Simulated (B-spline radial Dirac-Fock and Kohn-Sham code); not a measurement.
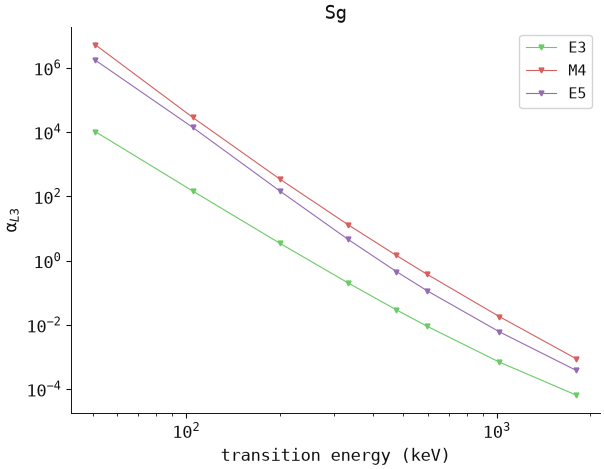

Figure. L3-subshell internal conversion coefficients against transition energy, at the marked points and joined by straight lines (also across edges). Species: seaborgium (Z = 106). Computed with a radial B-spline solver: a Dirac–Hartree–Slater potential of the neutral atom, no hole, surface-current nucleus.

E3 goes from 10300 at 50.9 keV to 6.51 × 10⁻⁵ at 1800 keV; M4 goes from 5.22 × 10⁶ at 50.9 keV to 8.82 × 10⁻⁴ at 1800 keV; E5 goes from 1.73 × 10⁶ at 50.9 keV to 3.83 × 10⁻⁴ at 1800 keV.
